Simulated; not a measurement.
# Ge5H2 (hydrogen-terminated (110) film, 5 layers): the gap up the ladder of methods

Wanted: a ladder of band gaps for Ge5H2 (hydrogen-terminated (110) film, 5 layers), cheapest first.

Calculated with an electronic-structure code; density functionals, hybrids and G0W0, plane waves, PAW.

## Step 1: The structure

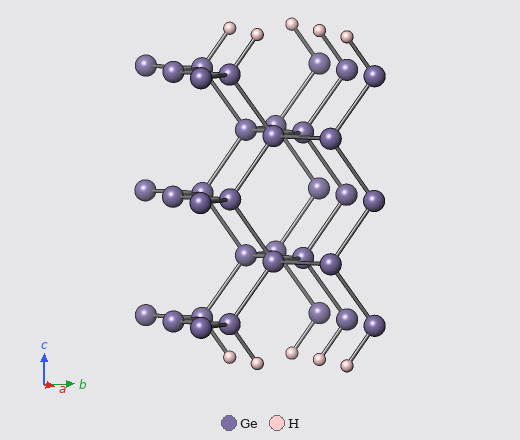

The cell as given, from the side, with the c axis up (germanium purple, hydrogen pink). 2×1×1 cells are drawn. Some periodic images of atoms are drawn too.

The cell holds 14 atoms: 10 Ge and 4 H. Its edges and angles: a = 4.001 Å, b = 5.658 Å, c = 44.200 Å, α = 90.0°, β = 90.0°, γ = 90.0°. It derives from Ge. Vacuum lies along c.

The structure was relaxed with PBEsol (ions only). The runs that relaxed it are not among those shown. The Coulomb interaction is cut off across the vacuum.

## Step 2: PBEsol on the 6×4×1 mesh

The cheap functional maps the bands first; the places of the edges decide which points the dearer methods must see.

This step: DFT, PBEsol, plane waves, PAW; PAW set soft_1.

The input, input.yaml:

```yaml
crystal:
  lattice:
    - [4.000810168, 0.0, 0.0]
    - [0.0, 5.658, 0.0]
    - [0.0, 0.0, 44.2]
  atoms:
    - { symbol: Ge, position: [0.0, 0.0029421802, 0.4100844888] }
    - { symbol: Ge, position: [0.0, 0.7500327669, 0.4547781632] }
    - { symbol: Ge, position: [0.5, 0.4999672331, 0.4547781632] }
    - { symbol: Ge, position: [0.5, 0.2470578198, 0.4100844888] }
    - { symbol: Ge, position: [0.0, -0.0002244837, 0.5] }
    - { symbol: Ge, position: [0.0, 0.7500327669, 0.5452218368] }
    - { symbol: Ge, position: [0.5, 0.4999672331, 0.5452218368] }
    - { symbol: Ge, position: [0.5, 0.2502244837, 0.5] }
    - { symbol: Ge, position: [0.0, 0.0029421802, 0.5899155112] }
    - { symbol: Ge, position: [0.5, 0.2470578198, 0.5899155112] }
    - { symbol: H, position: [0.0, 0.8436833107, 0.381492143] }
    - { symbol: H, position: [0.5, 0.4063166893, 0.381492143] }
    - { symbol: H, position: [0.0, 0.8436833107, 0.618507857] }
    - { symbol: H, position: [0.5, 0.4063166893, 0.618507857] }
  periodic: [true, true, false]
kpoints:
  mp_grid: { grid: [6, 4, 1] }
  band_path:
    path: [[0, 0, 0], [0.5, 0, 0], [0.5, 0.5, 0], [0, 0.5, 0], [0, 0, 0]]
    npoints: 10
hamiltonian:
  xc: pbesol
  pseudopotentials: { kind: paw, paw: { folder: soft_1 }, xc_functional: pbe }
scf:
  occupations: { method: fermi_dirac, width: 0.02 }
  n_extra_bands: 8
output:
  eigenvalues: true
  write_density: true
  write_potential: true
  elf: true
  volumetric_format: npy
```

Started as:

```sh
> dft run input.yaml --threads 3 --pin off --max-ram 92160MiB --backend cuda --events-out ev --progress --plain --runs-dir out --devices 1 --max-vram 13GiB
```

Numbers of over 12 decimals in the logs are rounded to 6 here.

Log:

```text
scf.n_extra_bands = 8 over 72 filled bands (N_el = 144.0): the run solves 80 bands
GPUs: using 1 of 1 available (devices: 1).
Engine: dft, x86_64-unknown-linux-gnu
Pseudopotentials: kind: paw
Pseudopotential: Ge, paw, valence charge 14, recommended cutoff 420 eV (normal), soft_1/Ge.paw
Pseudopotential: H, paw, valence charge 1, recommended cutoff 420 eV (normal), soft_1/H.paw
Functional definition: PBEsol
  exchange = pbesol_x
  correlation = pbesol_c
device memory: the entry about to start is reckoned to put 7.8 GiB on a device that reports 59.8 GiB free (of which the cap on the GPU budget leaves the run 13.0 GiB)
GPU FFT provider: cuFFT
GPU libraries: cuBLAS 13.8.2, cuFFT 12.4.0, cuSOLVER 12.3.4
Crystal: 14 atoms, lattice volume = 1000.537 Å³
Basis set: ecut = 420 eV, 19689 PW (Γ)
Bands: 80, of which v1, the nominal top of the filled ones, is band 72 counted from 1 (71 counted from 0)
Symmetry: 8 space group operations
Space group: Pmma (ITA 51), of the structure as read, at distance tolerance 1.0e-4 Å
k-points: 12 of 24
Non-local potential: Ge, projectors of the file, l = 0: 2, l = 1: 2, l = 2: 3, l = 3: 1
Non-local potential: H, projectors of the file, l = 0: 2, l = 1: 1
PAW form: soft (Blöchl's): semilocal exchange-correlation on the pseudo side does not see the compensation charge
PAW frozen core: Ge, regenerated for the run's functional, and the local potential with it (the file was generated under x = pbe(κ = 0.804, μ = 0.219515), c = pbe(β = 0.066725))
PAW one-centre angular grid: Ge, 590 points (default); XC on 64 Gauss nodes
PAW one-centre angular grid: H, 110 points (default); XC on 64 Gauss nodes
Initial density: superposition of atomic densities (neutral atoms: chi_scale 0, normalization atom)
Initial wavefunctions: pseudopotential atomic-orbital guess
GPU buffer pool allocated for 324000 grid points (all kernels)
GPU transforms: local potential and band sums: pruned to the plane-wave sphere, on 27×40×300
Functional: x = pbesol(κ = 0.804, μ = 0.123457), c = pbesol(β = 0.046)
SCF iter   1: F=—  HF=-42597.656528 eV  |F-HF|=—  |Δ(HF+E_count)|=         —  Δρ=2.37e-2  dr2=4.68e0  ethr=3.10e-3  ⟨swp⟩=9.4  Hψ=4353  notcnv=0
preconditioner: auto → Resta (q_TF=auto, 1.975 Å⁻¹)  ε∞=1.4  [insulator: Δε(μ)=0.777 eV  Ē_g=21.055 eV  σ=0.020 eV  W_gap=1.00  n_scr=134 (ndim 8)  ℏωp=14.1 eV  f_vac=0.709  D(μ)=0.00/eV (n_scr^D=0)  ε∞_Penn≈1.4  vacuum switching on, ρ_ref=3.2e-2 e/Å³]
SCF iter   2: F=—  HF=-42596.665606 eV  |F-HF|=—  |Δ(HF+E_count)|=   9.91e-1  Δρ=1.08e-2  dr2=9.74e-1  ethr=3.10e-3  ⟨swp⟩=2.7  Hψ=1390  notcnv=0  defer=33
SCF iter   3: F=—  HF=-42596.551811 eV  |F-HF|=—  |Δ(HF+E_count)|=   1.14e-1  Δρ=2.44e-3  dr2=6.19e-1  ethr=6.77e-4  ⟨swp⟩=4.0  Hψ=1434  notcnv=0  defer=34
SCF iter   4: F=—  HF=-42596.460313 eV  |F-HF|=—  |Δ(HF+E_count)|=   9.15e-2  Δρ=1.19e-3  dr2=2.12e-2  ethr=4.30e-4  ⟨swp⟩=3.6  Hψ=1504  notcnv=0  defer=34
SCF iter   5: F=—  HF=-42596.459141 eV  |F-HF|=—  |Δ(HF+E_count)|=   1.17e-3  Δρ=4.51e-4  dr2=1.03e-3  ethr=1.47e-5  ⟨swp⟩=3.2  Hψ=1380  notcnv=0  defer=34
SCF iter   6: F=—  HF=-42596.459389 eV  |F-HF|=—  |Δ(HF+E_count)|=   2.49e-4  Δρ=8.44e-5  dr2=6.35e-5  ethr=7.13e-7  ⟨swp⟩=3.4  Hψ=1627  notcnv=0  defer=34
SCF iter   7: F=—  HF=-42596.459651 eV  |F-HF|=—  |Δ(HF+E_count)|=   2.61e-4  Δρ=2.22e-5  dr2=7.44e-6  ethr=4.41e-8  ⟨swp⟩=3.0  Hψ=1970  notcnv=0  defer=34
SCF iter   8: F=—  HF=-42596.459651 eV  |F-HF|=—  |Δ(HF+E_count)|=   6.91e-7  Δρ=8.91e-6  dr2=6.50e-7  ethr=5.17e-9  ⟨swp⟩=3.5  Hψ=2002  notcnv=0  defer=34
SCF iter   9: F=-42596.459652 eV  HF=-42596.459652 eV  |F-HF|=4.28e-8  |Δ(HF+E_count)|=   7.14e-7  Δρ=2.63e-6  dr2=5.59e-8  ethr=6.94e-11  ⟨swp⟩=15.0  Hψ=3914  notcnv=0
SCF 1 converged in 9 iterations: F = -42596.459652 eV  dr2 = 5.59e-8
[...]
device memory: the entry about to start is reckoned to put 6.0 GiB on a device that reports 59.2 GiB free (of which the cap on the GPU budget leaves the run 12.9 GiB)
NSCF: frozen V_eff on 41 k-points
WARN: The output density's exchange-correlation potential varies sharply where the density is thin. Do not read a vacuum level from v_tot or v_xc, or from such a field of the output density. On a cell that repeats whose density bears no net charge and no dipole along the vacuum's axis use v_es (v_loc + v_h of the components); under efield.dipole_correction with no amplitude use v_es + v_field, which holds any externa [...]
SCF converged after 9 iterations
Free energy (F): -42596.459652 eV
Harris-Foulkes:  -42596.459652 eV  (|F-HF|=4.28e-8)
Internal energy: -42596.459652 eV  (E = F + TS)
E sigma→0 (E₀):  -42596.459652 eV
Fermi energy:    -3.936472 eV
--- Per-component energies (eV) ---
  E_band       = -3309.364807
  E_kinetic    = 979.294875
  E_local      = -658699.760415  (includes V_loc(G=0)·N_el)
  E_nonlocal   = 2201.589491
  E_hartree    = 327916.672362
  E_xc         = -742.913088
  E_vxc        = -693.309300  (∫ρ·V_xc dr)
  E_paw        = -19732.274642  (= ΣΔE_a)
  E_vpaw       = -2930.537882  (= ΣTr[D̂ρ^β])
  E_aug_tail   = -0.003409  (compensation charges beyond the density's cutoff)
  E_ewald      = 305471.755797
  E_core_change = 9.179378  (= ΣΔE_core)
  E_smearing   = -0.000000  (= −TS)
  E_closure    = -0.000000  (closes the sum)
  Σ components = -42596.459652   (vs F -42596.459652, Δ=0.00e0)
--- Band table (eV; the first three rows and the last of 12) ---
  k-point 0: bands = [... 68 lower, -5.3086, -4.9460, -4.8243, -4.2758, -3.2608, -3.1014, -2.7575, -2.5023, ... 4 higher]
  k-point 1: bands = [... 68 lower, -5.5051, -5.2932, -5.1145, -4.9793, -3.2161, -3.1592, -2.9755, -2.6297, ... 4 higher]
  k-point 2: bands = [... 68 lower, -5.7719, -5.6899, -5.6898, -5.5534, -3.5971, -3.2780, -2.7285, -2.7016, ... 4 higher]
  k-point 11: bands = [... 68 lower, -6.3626, -6.3626, -5.9448, -5.9448, -2.9816, -2.9816, -1.2926, -1.2926, ... 4 higher]
```

Run time: 14 s. Hardware: 1 × NVIDIA H100 80GB HBM3 (shared by 6 runs) with 3 threads of AMD EPYC 7R13 (Zen 3), shared host; peak memory 1.4 GiB; 14 s of CPU time.

The column dr2 measures how far the density is from self-consistency, as an energy; F and HF (Harris–Foulkes) agree once it is small.

Numbers from this step:

```
filled bands                    : 72
gap                             : 0.6787 eV
valence top at                  : Γ
conduction bottom at            : Y
least direct gap                : 1.015 eV
cell height                     : 44.2 Å
thickness between outer atoms   : 10.48 Å
ionisation potential (top face) : 4.276 eV
electron affinity (top face)    : 3.597 eV
```

The gap is indirect, with the least direct gap 0.34 eV higher.

## Step 3: PBEsol+SOC on the 6×4×1 mesh

Spin-orbit coupling can split or shift the edges; a non-collinear run measures by how much.

This step: DFT, PBEsol with spin-orbit coupling, plane waves, PAW; PAW set soft_1.

Edit input.yaml of step 2 so:

```diff
@@ -24,10 +24,13 @@
   band_path:
-    path: [[0, 0, 0], [0.5, 0, 0], [0.5, 0.5, 0], [0, 0.5, 0], [0, 0, 0]]
-    npoints: 10
+    path: [[0.0, 0.0, 0.0], [0.5, 0.0, 0.0], [0.5, 0.5, 0.0], [0.0, 0.5, 0.0]]
+    npoints: 1
 hamiltonian:
   xc: pbesol
-  pseudopotentials: { kind: paw, paw: { folder: soft_1 }, xc_functional: pbe }
+  pseudopotentials: { kind: paw_fr, paw: { folder: soft_1 }, xc_functional: pbe }
 scf:
   occupations: { method: fermi_dirac, width: 0.02 }
-  n_extra_bands: 8
+  n_extra_bands: 16
+magnetization:
+  noncollinear: true
+  spin_orbit: true
 output:
```

Log:

```text
[...]
GPUs: using 1 of 1 available (devices: 1).
[...]
non-collinear run that drives no moment, with spin-orbit: no starting moment large enough to seed its density (crystal.atoms[].spin), no starting occupations that ask for one, no magnetisation constraint and no magnetic field, so the semilocal B_xc is pinned to zero
[...]
GPU FFT provider: cuFFT
GPU libraries: cuBLAS 13.8.2, cuFFT 12.4.0, cuSOLVER 12.3.4
Crystal: 14 atoms, lattice volume = 1000.537 Å³
Basis set: ecut = 420 eV, 19689 PW (Γ)
Bands: 160, of which v1, the nominal top of the filled ones, is band 144 counted from 1 (143 counted from 0)
Symmetry: 8 space group operations + 8 with time reversal
[...]
k-points: 12 of 24
Projection manifold: j_resolved (fully-relativistic pseudo-atomic orbitals)
[...]
GPU buffer pool allocated for 324000 grid points (all kernels)
[...]
site 9: m = (+0.0000, +0.0000, +0.0000) μB, |m| = 0.0000 μB  (R = 0.64 Å)
  site 10: m = (+0.0000, +0.0000, +0.0000) μB, |m| = 0.0000 μB  (R = 0.64 Å)
  site 11: m = (+0.0000, +0.0000, +0.0000) μB, |m| = 0.0000 μB  (R = 0.64 Å)
  site 12: m = (+0.0000, +0.0000, +0.0000) μB, |m| = 0.0000 μB  (R = 0.64 Å)
  site 13: m = (+0.0000, +0.0000, +0.0000) μB, |m| = 0.0000 μB  (R = 0.64 Å)
Free energy (F): -42597.400926 eV
[...]
Internal energy: -42597.400926 eV  (E = F + TS)
E sigma→0 (E₀):  -42597.400926 eV
Fermi energy:    -3.928621 eV
[...]
--- Band table (eV; the first three rows and the last of 12) ---
  k-point 0: bands = [... 140 lower, -4.8227, -4.8227, -4.2620, -4.2620, -3.2588, -3.2588, -3.0991, -3.0991, ... 12 higher]
  k-point 1: bands = [... 140 lower, -5.0925, -5.0925, -4.9650, -4.9650, -3.2149, -3.2149, -3.1575, -3.1575, ... 12 higher]
  k-point 2: bands = [... 140 lower, -5.6503, -5.6503, -5.5186, -5.5186, -3.5953, -3.5953, -3.2765, -3.2765, ... 12 higher]
  k-point 11: bands = [... 140 lower, -5.9326, -5.9326, -5.9326, -5.9326, -2.9803, -2.9803, -2.9803, -2.9803, ... 12 higher]
[key lines of the parts left out:]
SCF converged after 9 iterations
Magnetization: |M| = 0.0000 μB,  M = (+0.0000, +0.0000, +0.0000) μB
```

Wall time 19 s (1 × NVIDIA H100 80GB HBM3 (shared by 6 runs) with 3 threads); peak memory 2.7 GiB; 17 s of CPU time.

Numbers from this step:

| Quantity | Value |
| --- | --- |
| gap | 0.6667 eV |
| valence top at | Γ |
| conduction bottom at | Y |
| least direct gap | 1.003 eV |
| cell height | 44.2 Å |
| thickness between outer atoms | 10.48 Å |
| ionisation potential (top face) | 4.262 eV |
| electron affinity (top face) | 3.595 eV |

The gap stands −0.01 eV against PBEsol.

## Step 4: HSE06 on the 6×4×1 mesh

The screened hybrid is the usual rung above semilocal functionals: a quarter of exact exchange, cut off beyond a few ångström.

This step: DFT, HSE06, plane waves, PAW; PAW set soft_1.

Edit input.yaml of step 3 so:

```diff
@@ -27,15 +27,8 @@
 hamiltonian:
-  xc: pbesol
-  pseudopotentials: { kind: paw_fr, paw: { folder: soft_1 }, xc_functional: pbe }
+  xc: hse06
+  pseudopotentials: { kind: paw, paw: { folder: soft_1 } }
 scf:
-  occupations: { method: fermi_dirac, width: 0.02 }
-  n_extra_bands: 16
-magnetization:
-  noncollinear: true
-  spin_orbit: true
+  occupations: { method: fixed }
+  n_extra_bands: 8
 output:
   eigenvalues: true
-  write_density: true
-  write_potential: true
-  elf: true
-  volumetric_format: npy
```

Log:

```text
[...]
GPUs: using 1 of 1 available (devices: 1).
[...]
davidson cushion auto → on  (no smearing: the cushion is to keep the highest requested band from converging to the state above it; pin scf.eigensolver.cushion to override)
[...]
GPU FFT provider: cuFFT
GPU libraries: cuBLAS 13.8.2, cuFFT 12.4.0, cuSOLVER 12.3.4
Crystal: 14 atoms, lattice volume = 1000.537 Å³
Basis set: ecut = 420 eV, 19689 PW (Γ)
[...]
k-point 0: bands = [... 68 lower, -5.7664, -5.3196, -5.2129, -4.6239, -2.9818, -2.6118, -2.4296, -2.1858, ... 4 higher]
  k-point 1: bands = [... 68 lower, -5.9191, -5.7104, -5.5263, -5.3643, -2.8751, -2.8175, -2.6143, -2.2905, ... 4 higher]
  k-point 2: bands = [... 68 lower, -6.2419, -6.1513, -6.1508, -6.0105, -3.2213, -2.9536, -2.4029, -2.3770, ... 4 higher]
  k-point 11: bands = [... 68 lower, -6.8979, -6.8979, -6.4227, -6.4227, -2.5998, -2.5998, -0.8165, -0.8165, ... 4 higher]
  the weakly bound empty levels are not read free of the cell's end (exact_exchange)
[key lines of the parts left out:]
Free energy (F): -43021.384797 eV
Fermi energy:    -4.623880 eV
```

Elapsed: 2 min, on 1 × NVIDIA H100 80GB HBM3 (shared by 6 runs) with 3 threads; peak memory 2.8 GiB.

This step gave:

```yaml
gap: 1.403 eV
valence_top_at: Γ
conduction_bottom_at: Y
least_direct_gap: 1.642 eV
ionisation_potential_top_face: 4.624 eV
electron_affinity_top_face: 3.221 eV
```

The gap stands +0.72 eV against PBEsol.

[end of part 1 of 2]

[Paths, hosts, dates, memory and timing lines, banners, echoed tables and standing remarks are left out of the program output.]

[Logs are printed without paths, hosts, clocks, repeated set-up lines and the standing remarks that a program may print on its own settings, such as how far it seeks lower states.]

[Runs of the session that timed out or met a known fault of the program may be left out.]

[Cells called generated may have been cut or substituted from an entry of the Crystallography Open Database or the Materials Project.]

[Hosts, paths, dates, database ids (printed as entryN), source tags and the programs' standing remarks are cut or masked in the printed files.]
